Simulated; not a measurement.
H$_{3}$O$_{4}$Ta (SMILES [O]=[Ta]([OH])([OH])[OH])

| atom | x (Å) | y (Å) | z (Å) |
| --- | --- | --- | --- |
| O | -0.3578 | -1.4727 | 1.6585 |
| Ta | -0.0753 | -0.3516 | 0.3844 |
| O | 1.7246 | 0.2609 | 0.5536 |
| O | -1.3232 | 1.0771 | 0.5961 |
| O | -0.3466 | -1.2797 | -1.2612 |
| H | 2.2782 | 0.8788 | 0.0798 |
| H | -1.5213 | 1.8814 | 0.1200 |
| H | -0.2865 | -1.0514 | -2.1871 |

Geometry: PBE0-D4/def2-TZVP; core potentials replace the inner electrons of Ta.

Computed with an electronic-structure code, RKS PBE0-D4/def2-TZVPP.

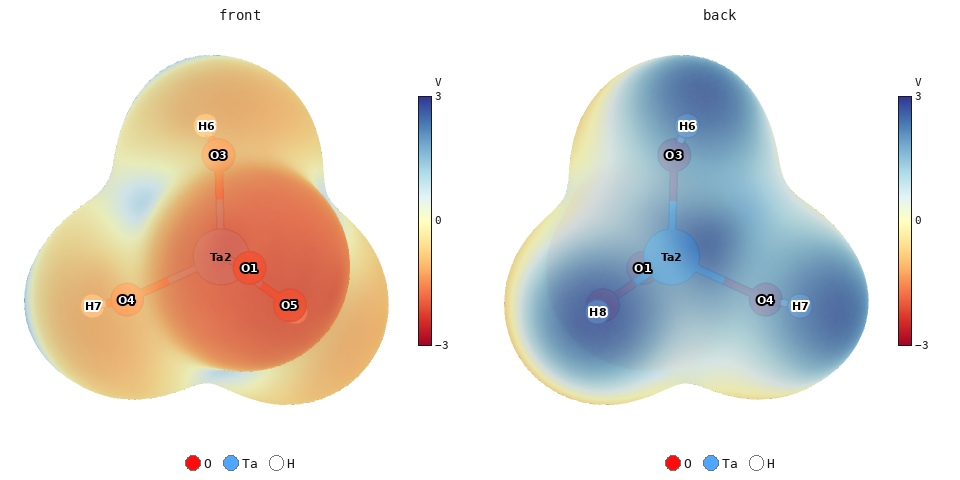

Figure 1. The molecular electrostatic potential painted on the density surface at 0.001 e/bohr³, seen from the front and from behind; the colour scale runs from red (negative) to blue (positive).

Q: Which sites attract a positive test charge, and which a negative one?

A: A positive charge is drawn to the negative regions and a negative charge to the positive ones. The most negative region (about −1.9 V, or −44 kcal/mol for a unit charge) lies over O1, the most positive (about +2.5 V, or +58 kcal/mol for a unit charge) over H6, H7 and H8. O1 is a likely acceptor of a hydrogen bond.

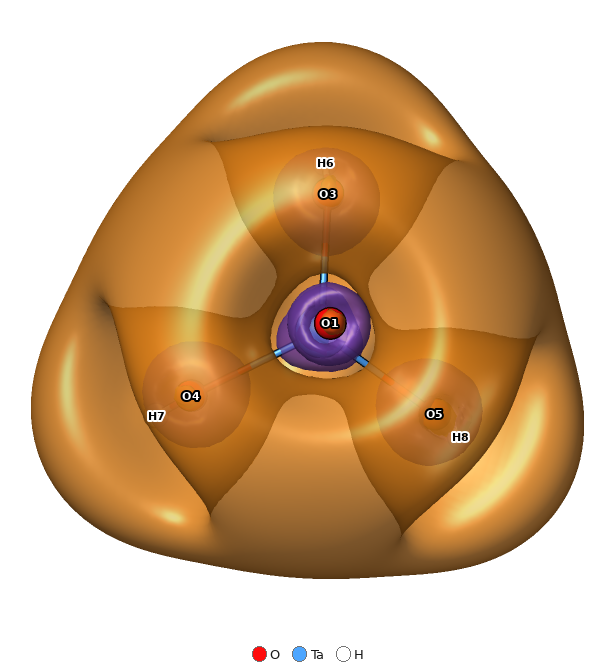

Figure 2. The LUMO at ±0.05 Å⁻³ᐟ² (orange and purple are the two phases), seen across its widest extent.

Q: Describe this orbital and give its energy.

A: Its weight (Hirshfeld) is mainly on Ta2 (about 50 %), H8 (about 10 %), H7 (about 10 %), H6 (about 10 %), O3 (about 5 %), O4 (about 5 %) and O5 (about 5 %). Its energy is −0.60 eV.

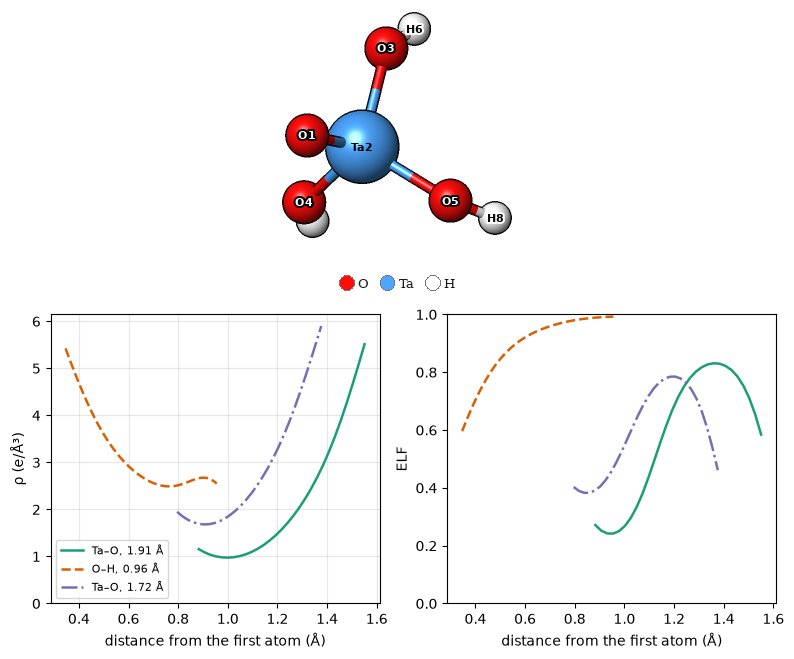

Figure 3. Electron density and electron localisation function along straight lines between neighbouring atoms. The curves leave out the atomic cores. The structure is drawn too.

Q: What can be read from the curves?

A: Ta–O (1.91 Å): the density is about 1 e/Å³ at the midpoint; the ELF peaks at about 0.85 in the valence shell of O, 0.5 Å from its nucleus, and drops to about 0.25 between the two atoms.
O–H (0.96 Å): the density is about 3.8 e/Å³ at the midpoint; the ELF climbs to about 1 towards the hydrogen, as it does in any bond to H (a covalent bond by its length).
Ta–O (1.72 Å): ρ at the midpoint is about 1.7 e/Å³; the ELF peaks at about 0.80 in the valence shell of O, 0.5 Å from its nucleus, and drops to about 0.40 between the two atoms.

Cost: a run of the PBE0-D4/def2-TZVPP single point behind this (8 atoms in its input) took 1.9 s (wall time) on 4 threads of Arm Neoverse V2. Command: `dft run in.yaml --threads 4 --pin off --events-out ev --progress --plain --max-ram 10444MiB`. The host was shared, and the program was a development build.
